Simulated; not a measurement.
# PrTi2Fe2: relaxing a made-up structure

Starting from a made-up structure for PrTi2Fe2, the aim is the relaxed cell, its shortest contacts and, where a second run follows, its electronic structure.

Calculated with an electronic-structure code; DFT, PBEsol, plane-wave PAW, default files, scalar-relativistic, ferromagnetic start, cell and ions relaxed at zero pressure, in the first sound run; inputs show where later runs differ.

In doubt: a part-filled 4f shell, where there is one, can sit in one of many states, so energies may not be the lowest and differences between runs may mislead; derivatives with an open 4f shell can jump between states, which bears on forces and vibrations.

## 1. Starting point

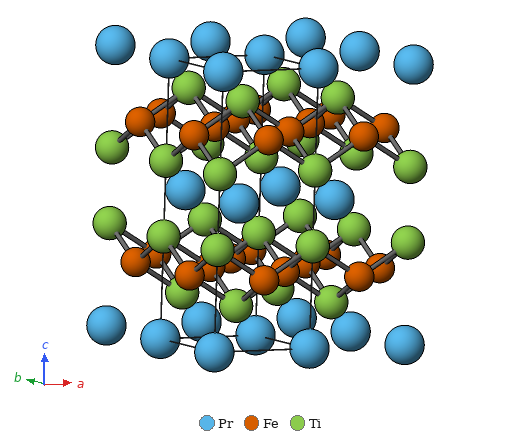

The starting structure, seen slightly off an axis (praseodymium blue, iron orange, titanium green). 2×2×1 cells are drawn. This picture shows the conventional cell, with its axes. Some periodic images of atoms are drawn too.

Coordinates:

```cif
data_structure
_symmetry_space_group_name_H-M 'I4/mmm'
_symmetry_Int_Tables_number 139
_cell_length_a 4.0590
_cell_length_b 4.0590
_cell_length_c 10.4840
_cell_angle_alpha 90.000
_cell_angle_beta 90.000
_cell_angle_gamma 90.000
_cell_volume 172.73
loop_
_atom_site_label
_atom_site_type_symbol
_atom_site_symmetry_multiplicity
_atom_site_Wyckoff_symbol
_atom_site_fract_x
_atom_site_fract_y
_atom_site_fract_z
_atom_site_occupancy
Pr1 Pr 2 a 0.00000 0.00000 0.00000 1
Fe1 Fe 4 d 0.50000 0.00000 0.25000 1
Ti1 Ti 4 e 0.00000 0.00000 0.36490 1
```

## 2. Relaxing cell and atoms

The guessed cell has no reason to be at equilibrium. It is relaxed with the atoms, within the space group of the guess.

input.yaml

```yaml
crystal:
  lattice:
    - [-2.0295, 2.0295, 5.242]
    - [2.0295, -2.0295, 5.242]
    - [2.0295, 2.0295, -5.242]
  atoms:
    - { symbol: Pr, position: [0.0, 0.0, 0.0], spin: 2.0 }
    - { symbol: Fe, position: [0.25, 0.75, 0.5], spin: 3.0 }
    - { symbol: Fe, position: [0.75, 0.25, 0.5], spin: 3.0 }
    - { symbol: Ti, position: [0.3649, 0.3649, 0.0], spin: 1.0 }
    - { symbol: Ti, position: [0.6351, 0.6351, 0.0], spin: 1.0 }
magnetization:
  spin_polarized: true
kpoints:
  mp_grid: { grid: [9, 9, 9] }
scf:
  occupations: { method: fermi_dirac, width: 0.05 }
hamiltonian:
  xc: pbesol
  pseudopotentials: { kind: paw }
relax:
  f_tol: 0.015
  max_steps: 70
  cell: {}
output:
  forces: true
  stress: true
```

Run with:

```sh
$ dft run input.yaml --threads 4 --pin off --max-ram 10240MiB --backend cpu --events-out ev --progress --plain --runs-dir out
```

Numbers of over 12 decimals in the logs are rounded to 6 here.

What it wrote:

```text
Warning: where an SCF of this run starts from atoms to list the orders of its open shells, Pr (site 0, from 0) starts with 2.02 μB on its 4f shell, in the place of the 2.00 μB that the deck gives it: an open f shell starts with all that it can hold by Hund's first rule. To start from spheres of the given moment, type scf.initial_density.shell_occupations: []
basis.fft_grid_basis auto: the FFT boxes are laid along the combinations [[1, 0, 1], [0, 1, 1], [0, 0, 1]] of the cell's own vectors, 4.059, 4.059 and 5.976 Å long. The dense box has 30×30×40 points. Along the cell's own vectors, as sized, it would have 40×40×40, 1.78 times as many. Of the 16 symmetry operations that the crystal satisfies within crystal.symmetry.tolerance (time reversal apart; of a slab, those that k [...]
Engine: dft, x86_64-unknown-linux-gnu
Pseudopotentials: kind: paw
Pseudopotential: Pr, paw, valence charge 13, recommended cutoff 420 eV (normal), Pr.paw
Pseudopotential: Fe, paw, valence charge 16, recommended cutoff 420 eV (normal), Fe.paw
Pseudopotential: Ti, paw, valence charge 12, recommended cutoff 420 eV (normal), Ti.paw
Functional definition: PBEsol
  exchange = pbesol_x
  correlation = pbesol_c
Crystal: 5 atoms, lattice volume = 86.364 Å³
Basis set: ecut = 420 eV, 1677 PW (Γ), FFT grids on a1+a3, a2+a3, a3, exchange–correlation on 60×60×80 points (8 copies of the dense FFT grid, shifted against one another)
Bands: 48, of which v1, the nominal top of the filled ones, is band 35 counted from 1 (34 counted from 0)
Symmetry: 16 space group operations
Space group: I4/mmm (ITA 139), of the structure as read, at distance tolerance 4.4e-5 Å
Magnetic group: BNS 139.531 (UNI 1191), of the structure as read, at distance tolerance 4.4e-5 Å
k-points: 75 of 729
Non-local potential: Pr, projectors of the file, l = 0: 3, l = 1: 2, l = 2: 2, l = 3: 3
Non-local potential: Fe, projectors of the file, l = 0: 3, l = 1: 2, l = 2: 3, l = 3: 1
Non-local potential: Ti, projectors of the file, l = 0: 3, l = 1: 2, l = 2: 3, l = 3: 1
PAW form: soft (Blöchl's): semilocal exchange-correlation on the pseudo side does not see the compensation charge
PAW frozen core: Pr, regenerated for the run's functional, and the local potential with it (the file was generated under x = pbe(κ = 0.804, μ = 0.219515), c = pbe(β = 0.066725))
PAW frozen core: Fe, regenerated for the run's functional, and the local potential with it (the file was generated under x = pbe(κ = 0.804, μ = 0.219515), c = pbe(β = 0.066725))
PAW frozen core: Ti, regenerated for the run's functional, and the local potential with it (the file was generated under x = pbe(κ = 0.804, μ = 0.219515), c = pbe(β = 0.066725))
PAW one-centre angular grid: Pr, 590 points (default); XC on 64 Gauss nodes
PAW one-centre angular grid: Fe, 590 points (default); XC on 64 Gauss nodes
PAW one-centre angular grid: Ti, 590 points (default); XC on 64 Gauss nodes
Initial density: superposition of atomic densities (chi_scale 0.1, normalization cell, long waves kept (reshape's long-wave potential 0.00 eV rms))
Starting moments: Σ|m| = 10 μB on 5 of 5 sites
Initial wavefunctions: pseudopotential atomic-orbital guess
Functional: x = pbesol(κ = 0.804, μ = 0.123457), c = pbesol(β = 0.046)
SCF iter   1: F=—  HF=-20684.867834 eV  |F-HF|=—  |Δ(HF+E_count)|=         —  Δρ=8.90e-2 (↑8.90e-2 ↓3.50e-2)  dr2=9.49e0  dr2_m=1.33e0  M=7.401 μB ∫|m|=7.460 μB  β_m=0.30  ethr=3.10e-3  ⟨swp⟩=5.9  Hψ=24651  notcnv=0
Mixer restart at iter 1: flushing history
preconditioner: auto → Kerker (q_TF=auto, 2.628 Å⁻¹)  [metal: Δε(μ)=0.000 eV  Ē_g=6.236 eV  σ=0.050 eV  W_gap=0.00  n_scr=32 (ndim 8)  ℏωp=23.6 eV  f_vac=0.000  D(μ)=15.70/eV (n_scr^D=292)]
spin=Collinear: Kerker preconditioning applied to the charge; magnetization (m = ρ↑ − ρ↓) channel mixes plain (no charge-response kernel on spin).
SCF iter   2: F=—  HF=-20682.078312 eV  |F-HF|=—  |Δ(HF+E_count)|=    2.79e0  Δρ=4.26e-2 (↑4.26e-2 ↓2.29e-2)  dr2=1.05e0  dr2_m=7.20e-1  M=7.186 μB ∫|m|=7.254 μB  β_m=0.38  ethr=3.10e-3  ⟨swp⟩=2.9  Hψ=15558  notcnv=0  defer=170
SCF iter   3: F=—  HF=-20683.039326 eV  |F-HF|=—  |Δ(HF+E_count)|=   9.61e-1  Δρ=2.87e-2 (↑2.78e-2 ↓2.87e-2)  dr2=2.56e-1  dr2_m=5.90e-1  M=6.623 μB ∫|m|=6.763 μB  β_m=0.66  ethr=1.53e-3  ⟨swp⟩=3.5  Hψ=13916  notcnv=0  defer=170
SCF iter   4: F=—  HF=-20685.785283 eV  |F-HF|=—  |Δ(HF+E_count)|=         —  Δρ=8.39e-2 (↑8.39e-2 ↓7.66e-2)  dr2=2.62e-1  dr2_m=4.97e0  M=3.903 μB ∫|m|=4.458 μB  β_m=1.00  ethr=3.72e-4  ⟨swp⟩=3.0  Hψ=12720  notcnv=0  defer=170
Mixer restart at iter 4: flushing history
SCF iter   5: F=—  HF=-20685.934288 eV  |F-HF|=—  |Δ(HF+E_count)|=   1.49e-1  Δρ=5.02e-2 (↑4.99e-3 ↓5.02e-2)  dr2=2.81e0  dr2_m=5.30e-1  M=3.334 μB ∫|m|=3.763 μB  β_m=0.66  ethr=7.25e-5  ⟨swp⟩=3.8  Hψ=18148  notcnv=0  defer=173
SCF iter   6: F=—  HF=-20686.437815 eV  |F-HF|=—  |Δ(HF+E_count)|=   5.04e-1  Δρ=4.57e-2 (↑4.57e-2 ↓1.09e-2)  dr2=1.38e0  dr2_m=3.42e-1  M=3.181 μB ∫|m|=3.486 μB  β_m=0.60  ethr=7.25e-5  ⟨swp⟩=5.1  Hψ=22949  notcnv=0  defer=137
SCF iter   7: F=—  HF=-20686.204488 eV  |F-HF|=—  |Δ(HF+E_count)|=   2.33e-1  Δρ=2.48e-2 (↑3.44e-3 ↓2.48e-2)  dr2=6.00e-1  dr2_m=1.48e-1  M=3.227 μB ∫|m|=3.433 μB  β_m=0.67  ethr=7.25e-5  ⟨swp⟩=4.1  Hψ=20623  notcnv=0  defer=137
SCF iter   8: F=—  HF=-20686.225990 eV  |F-HF|=—  |Δ(HF+E_count)|=   2.15e-2  Δρ=8.90e-3 (↑8.29e-3 ↓8.90e-3)  dr2=2.87e-2  dr2_m=5.46e-2  M=3.188 μB ∫|m|=3.253 μB  β_m=0.68  ethr=7.25e-5  ⟨swp⟩=3.4  Hψ=16981  notcnv=0  defer=138
SCF iter   9: F=—  HF=-20686.228321 eV  |F-HF|=—  |Δ(HF+E_count)|=   2.33e-3  Δρ=7.79e-3 (↑7.79e-3 ↓1.36e-3)  dr2=3.62e-2  dr2_m=1.63e-2  M=3.179 μB ∫|m|=3.198 μB  β_m=0.84  ethr=4.17e-5  ⟨swp⟩=3.0  Hψ=13492  notcnv=0  defer=137
SCF iter  10: F=—  HF=-20686.229475 eV  |F-HF|=—  |Δ(HF+E_count)|=   1.15e-3  Δρ=2.30e-3 (↑5.87e-4 ↓2.30e-3)  dr2=4.46e-3  dr2_m=1.19e-3  M=3.207 μB ∫|m|=3.221 μB  β_m=0.92  ethr=4.17e-5  ⟨swp⟩=2.5  Hψ=12903  notcnv=0  defer=137
SCF iter  11: F=—  HF=-20686.231525 eV  |F-HF|=—  |Δ(HF+E_count)|=   2.05e-3  Δρ=1.50e-3 (↑2.16e-4 ↓1.50e-3)  dr2=1.71e-3  dr2_m=4.95e-4  M=3.214 μB ∫|m|=3.234 μB  β_m=0.96  ethr=6.46e-6  ⟨swp⟩=1.9  Hψ=9162  notcnv=0  defer=137
SCF iter  12: F=—  HF=-20686.231852 eV  |F-HF|=—  |Δ(HF+E_count)|=   3.27e-4  Δρ=2.50e-4 (↑2.42e-4 ↓2.50e-4)  dr2=6.85e-5  dr2_m=3.72e-5  M=3.222 μB ∫|m|=3.253 μB  β_m=0.98  ethr=2.47e-6  ⟨swp⟩=1.5  Hψ=8487  notcnv=0  defer=137
[...]
SCF 3 converged in 13 iterations: F = -20686.300567 eV  dr2 = 1.85e-7
  greatest PAW one-centre occupation: 1.001 electrons in one spin orbital (limit 2), on the Fe atom at site 2 (counted from 0), in its partial waves of l = 1
relax step   3: F+E_penalty+E_count = -20686.30056721 eV  Δ(F+E_penalty+E_count) = -1.087e-2 eV  max|allowed force component| = 8.296e-4 eV/Å  Δτ_max = 0.0250 Å  P = +0.062 GPa  Ω = 84.375 Å³  energy of the carried Pulay correction = +6.401e-4 eV  (13 SCF iters, dr2 threshold 5.00e-7 eV, accepted)
[...]
relax step   4: F+E_penalty+E_count = -20686.30135436 eV  Δ(F+E_penalty+E_count) = -7.871e-4 eV  max|allowed force component| = 1.028e-2 eV/Å  Δτ_max = 0.0031 Å  P = +0.118 GPa  Ω = 84.370 Å³  energy of the carried Pulay correction = +6.416e-4 eV  (11 SCF iters, dr2 threshold 1.43e-7 eV, accepted)
[...]
relax step   5: F+E_penalty+E_count = -20686.30166750 eV  Δ(F+E_penalty+E_count) = -3.131e-4 eV  max|allowed force component| = 8.211e-3 eV/Å  Δτ_max = 0.0036 Å  P = -0.035 GPa  Ω = 84.528 Å³  energy of the carried Pulay correction = +5.903e-4 eV  (12 SCF iters, dr2 threshold 1.05e-7 eV, accepted)
[...]
relax step   6: F+E_penalty+E_count = -20686.30169968 eV  Δ(F+E_penalty+E_count) = -3.218e-5 eV  max|allowed force component| = 1.749e-4 eV/Å  Δτ_max = 0.0011 Å  P = -0.000 GPa  Ω = 84.478 Å³  energy of the carried Pulay correction = +6.066e-4 eV  (12 SCF iters, dr2 threshold 7.39e-9 eV, accepted)
Initial wavefunctions: pseudopotential atomic-orbital guess (no wavefunctions were taken with the density)
iter 1 solved again at ethr=2.26e-7 eV; its pass at ethr=3.10e-3 eV (dr2=1.56e-4 eV) is discarded
SCF iter   1: F=—  HF=-20686.301285 eV  |F-HF|=—  |Δ(HF+E_count)|=         —  Δρ=2.82e-5 (↑2.81e-5 ↓2.82e-5)  dr2=4.61e-7  dr2_m=5.05e-9  M=3.168 μB ∫|m|=3.253 μB  β_m=0.65  ethr=2.26e-7  ⟨swp⟩=3.1  Hψ=43579  notcnv=0
preconditioner: auto → Kerker (q_TF=auto, 2.638 Å⁻¹)  [metal: Δε(μ)=0.002 eV  Ē_g=5.625 eV  σ=0.050 eV  W_gap=0.01  n_scr=32 (ndim 8)  ℏωp=23.9 eV  f_vac=0.000  D(μ)=10.76/eV (n_scr^D=154)]
spin=Collinear: Kerker preconditioning applied to the charge; magnetization (m = ρ↑ − ρ↓) channel mixes plain (no charge-response kernel on spin).
SCF iter   2: F=—  HF=-20686.301287 eV  |F-HF|=—  |Δ(HF+E_count)|=   2.71e-6  Δρ=9.59e-6 (↑9.59e-6 ↓9.50e-6)  dr2=2.85e-8  dr2_m=1.20e-9  M=3.168 μB ∫|m|=3.253 μB  β_m=0.55  ethr=6.68e-10  ⟨swp⟩=2.0  Hψ=11765  notcnv=0
SCF iter   3: F=—  HF=-20686.301288 eV  |F-HF|=—  |Δ(HF+E_count)|=   1.46e-7  Δρ=4.36e-6 (↑4.09e-6 ↓4.36e-6)  dr2=1.07e-8  dr2_m=1.77e-10  M=3.168 μB ∫|m|=3.253 μB  β_m=0.57  ethr=4.13e-11  ⟨swp⟩=2.0  Hψ=12345  notcnv=0
SCF iter   4: F=—  HF=-20686.301288 eV  |F-HF|=—  |Δ(HF+E_count)|=   1.34e-8  Δρ=1.89e-6 (↑1.89e-6 ↓1.13e-6)  dr2=8.10e-9  dr2_m=2.05e-10  M=3.168 μB ∫|m|=3.253 μB  β_m=0.79  ethr=1.55e-11  ⟨swp⟩=2.0  Hψ=9260  notcnv=0
SCF iter   5: F=—  HF=-20686.301288 eV  |F-HF|=—  |Δ(HF+E_count)|=   2.24e-8  Δρ=2.28e-6 (↑2.28e-6 ↓1.79e-6)  dr2=1.64e-8  dr2_m=1.10e-10  M=3.168 μB ∫|m|=3.253 μB  β_m=0.89  ethr=1.17e-11  ⟨swp⟩=2.0  Hψ=8655  notcnv=0
SCF iter   6: F=—  HF=-20686.301288 eV  |F-HF|=—  |Δ(HF+E_count)|=   2.66e-8  Δρ=1.00e-6 (↑9.82e-7 ↓1.00e-6)  dr2=4.89e-9  dr2_m=3.17e-11  M=3.167 μB ∫|m|=3.253 μB  β_m=0.95  ethr=1.17e-11  ⟨swp⟩=2.0  Hψ=9609  notcnv=0
SCF iter   7: F=—  HF=-20686.301288 eV  |F-HF|=—  |Δ(HF+E_count)|=   9.55e-9  Δρ=4.40e-7 (↑2.99e-7 ↓4.40e-7)  dr2=4.54e-10  dr2_m=2.46e-11  M=3.167 μB ∫|m|=3.253 μB  β_m=0.97  ethr=7.08e-12  ⟨swp⟩=2.0  Hψ=9615  notcnv=0
SCF iter   8: F=—  HF=-20686.301288 eV  |F-HF|=—  |Δ(HF+E_count)|=  4.87e-10  Δρ=1.58e-7 (↑1.58e-7 ↓1.15e-7)  dr2=1.07e-11  dr2_m=1.22e-11  M=3.167 μB ∫|m|=3.253 μB  β_m=0.99  ethr=1.00e-12  ⟨swp⟩=2.1  Hψ=10424  notcnv=0
SCF iter   9: F=—  HF=-20686.301288 eV  |F-HF|=—  |Δ(HF+E_count)|=  4.37e-11  Δρ=8.06e-8 (↑8.06e-8 ↓5.51e-8)  dr2=5.78e-12  dr2_m=2.61e-12  M=3.167 μB ∫|m|=3.253 μB  β_m=0.99  ethr=1.00e-12  ⟨swp⟩=1.5  Hψ=7619  notcnv=0
SCF iter  10: F=—  HF=-20686.301288 eV  |F-HF|=—  |Δ(HF+E_count)|=  1.09e-11  Δρ=4.75e-8 (↑3.94e-8 ↓4.75e-8)  dr2=5.60e-12  dr2_m=5.21e-13  M=3.167 μB ∫|m|=3.253 μB  β_m=1.00  ethr=1.00e-12  ⟨swp⟩=1.4  Hψ=7379  notcnv=0
SCF iter  11: F=-20686.301288 eV  HF=-20686.301288 eV  |F-HF|=3.64e-12  |Δ(HF+E_count)|=  1.46e-11  Δρ=2.81e-8 (↑2.81e-8 ↓1.80e-8)  dr2=1.47e-12  dr2_m=1.66e-13  M=3.167 μB ∫|m|=3.253 μB  ethr=1.00e-12  ⟨swp⟩=2.4  Hψ=19687  notcnv=0
SCF 7 converged in 11 iterations: F = -20686.301288 eV  dr2 = 1.47e-12
relax step   7: F+E_penalty+E_count = -20686.30128769 eV  Δ(F+E_penalty+E_count) = +4.120e-4 eV  max|allowed force component| = 2.608e-4 eV/Å  Δτ_max = 0.0000 Å  P = -0.001 GPa  Ω = 84.478 Å³  stress off target by 1.45e-2 GPa  SCF on the basis re-selected at this cell (its energy is not comparable with the rows above)  (11 SCF iters)
basis re-selected at this cell: Δ(F+E_penalty+E_count) = +4.120e-4 eV, ΔP = -0.001 GPa vs the last step (what re-selecting the basis moved, of the pressure what is left beyond the Pulay correction that the steps carried, after the strain that the cell walked since its last selection, with what the two solves' SCF thresholds leave and, on support functions, any second-order correction that the steps lacked; it is no m [...]
SCF converged after 11 iterations
Magnetization: 3.1675 μB (36.0837 up, 32.9163 down)
Absolute magnetization: 3.2634 μB (∫|ρ↑−ρ↓|, with the PAW one-centre terms)
Spin contamination: 0.0892 ħ² per cell (⟨S²⟩ above its minimum at these occupations)
Per-site moments (μB) at R_I (Å): [(2.108608, 1.327506), (0.00727917, 0.957478), (0.00727917, 0.957478), (0.184915, 0.957478), (0.184915, 0.957478)]
Free energy (F): -20686.301288 eV
Harris-Foulkes:  -20686.301288 eV  (|F-HF|=3.64e-12)
Internal energy: -20686.212844 eV  (E = F + TS)
E sigma→0 (E₀):  -20686.257066 eV
Entropy (-TS):   -0.088444 eV (-17.689 meV/atom)
Fermi energy:    15.212302 eV
--- Per-component energies (eV) ---
  E_band       = -764.114845
  E_kinetic    = 1616.024186
  E_local      = -8073.530908  (includes V_loc(G=0)·N_el)
  E_nonlocal   = 516.766953
  E_hartree    = 3459.835908
  E_xc         = -654.986933
  E_vxc        = -797.714305  (∫ρ·V_xc dr)
  E_paw        = -10268.719729  (= ΣΔE_a)
  E_vpaw       = -945.334429  (= ΣTr[D̂ρ^β])
  E_aug_tail   = 0.001714  (compensation charges beyond the density's cutoff)
  E_ewald      = -7282.536693
  E_core_change = 0.932658  (= ΣΔE_core)
  E_smearing   = -0.088444  (= −TS)
  E_closure    = 0.000000  (closes the sum)
  Σ components = -20686.301288   (vs F -20686.301288, Δ=0.00e0)
--- Forces (eV/Å), atoms counted from 1 ---
  atom   1  Pr    -0.00000000     0.00000000     0.00000000
  atom   2  Fe     0.00000000     0.00000000     0.00000000
  atom   3  Fe    -0.00000000     0.00000000     0.00000000
  atom   4  Ti     0.00000000     0.00000000     0.00026078
  atom   5  Ti    -0.00000000     0.00000000    -0.00026078
  max |Σ_I F_I| component: 1.73e-18 eV/Å
--- Stress (GPa, compression-positive) ---
        0.005892      -0.000000       0.000000
       -0.000000       0.005892      -0.000000
        0.000000      -0.000000      -0.014489
  P = ⅓ Tr σ = -0.0009 GPa (-0.009 kbar)
--- Relaxed structure (6 steps of the walk, 6 accepted, 1 SCFs on fresh bases) ---
  F+E_penalty+E_count = -20686.30128769 eV   max|allowed force component| = 2.608e-4 eV/Å   (the final SCF, on the basis selected at the relaxed cell)
  cell:  # Å, volume = 84.4778 Å³
    - [-2.038162, 2.038162, 5.083996]
    - [2.038162, -2.038162, 5.083996]
    - [2.038162, 2.038162, -5.083996]
  atoms:
    - { symbol: Pr, position: [4.0538654293620544e-19, 4.0538654293620534e-19, 0] }
    - { symbol: Fe, position: [0.250000, 0.750000, 0.500000] }
    - { symbol: Fe, position: [0.750000, 0.250000, 0.500000] }
    - { symbol: Ti, position: [0.359236, 0.359236, 0] }
    - { symbol: Ti, position: [0.640764, 0.640764, 0] }
```

Wall time 42 s (4 threads of AMD EPYC 9R45 (Zen 5), shared host); peak memory 0.9 GiB.

Step by step:

```
step  energy less that of the first step (eV)  largest force component (eV/Å)  pressure (GPa)  volume (Å³)
   1                                   0.0000                          0.7378           -3.77        86.36
   2                                  -0.0543                          0.2953           -1.24        84.88
   3                                  -0.0652                          0.0008            0.06        84.37
   4                                  -0.0660                          0.0103            0.12        84.37
   5                                  -0.0663                          0.0082           -0.04        84.53
   6                                  -0.0663                          0.0002            0.00        84.48
  7*                                  -0.0659                          0.0003            0.00        84.48
```

Relaxation steps marked * repeat the geometry before them on a plane-wave basis chosen anew for their cell, so energy and pressure can jump there.

Forces are held to the 16 operations that the run works with; a distortion that breaks them can't arise in this run.

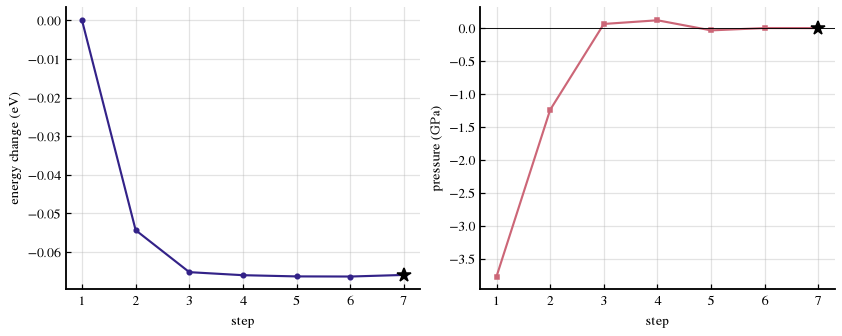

Energy and pressure along the relaxation. Stars mark steps on a basis chosen anew.

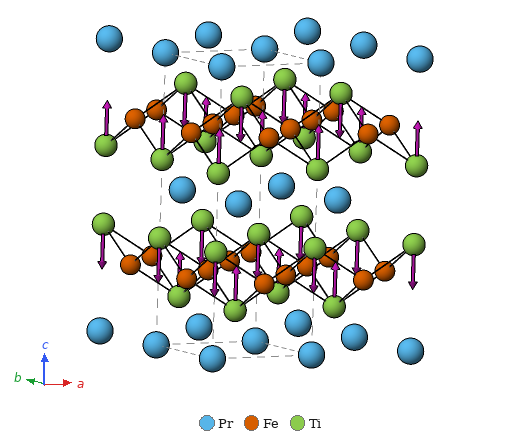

Displacements in the relaxation, exaggerated, measured against the changing cell; the longest in the cell stands for 0.06 Å. 2×2×1 conventional cells are drawn. Some periodic images of atoms are drawn too.

```
conventional cell, symmetrised  before   after  change
                         a (Å)   4.059   4.076  +0.4 %
                         b (Å)   4.059   4.076  +0.4 %
                         c (Å)  10.484  10.168  -3.0 %
              volume (Å³/atom)   17.27   16.90  -2.2 %
```

The atoms that moved most (Å, as changes of fractional coordinates times the final cell):

```
atom     dx     dy      dz  length
 Ti5  0.000  0.000   0.058   0.058
 Ti4  0.000  0.000  -0.058   0.058
```

Numbers from this step:

```yaml
free_energy: -20686.3013 eV
energy_at_zero_smearing: -20686.2571 eV
smearing_term_ts: 0.08844 eV
fermi_energy: 15.21 eV
magnetization: 3.167 μB
absolute_magnetization: 3.263 μB
site_moments: 2.109, 0.007279, 0.007279, 0.1849, 0.1849 μB
electrons: 69
symmetry_operations: 16
pressure: -9.01e-4 GPa
```

Site moment by atom:

```
atom  site moment (μB)
 Pr1              2.11
 Fe2              0.01
 Fe3              0.01
 Ti4              0.18
 Ti5              0.18
```

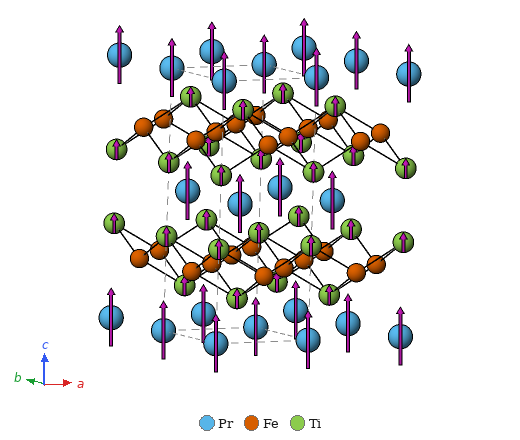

Site moment as arrows, the longest 2.11 μB. Up and down stand for the sign. Arrows give size and sign along the axis of quantisation, drawn up and down the page. Each arrow also spans its atom, so small moments look longer than they are. 2×2×1 conventional cells are drawn. Some periodic images of atoms are drawn too.

Shortest distances by pair of elements, guess and relaxed (not always the same contact):

```
 pair  guess (Å)  relaxed (Å)
Fe–Ti      2.360        2.321
Ti–Ti      2.833        2.863
Fe–Fe      2.870        2.882
Pr–Ti      3.201        3.218
Fe–Pr      3.315        3.258
```

The relaxation ends with a largest force component of 2.6e-4 eV/Å and a pressure of 0.00 GPa.

(Continued in part 2 of 2.)

[Logs are printed without paths, hosts, clocks, repeated set-up lines and the standing remarks that a program may print on its own settings, such as how far it seeks lower states.]

[Hosts, paths, dates, database ids (printed as entryN), source tags and the programs' standing remarks are cut or masked in the printed files.]
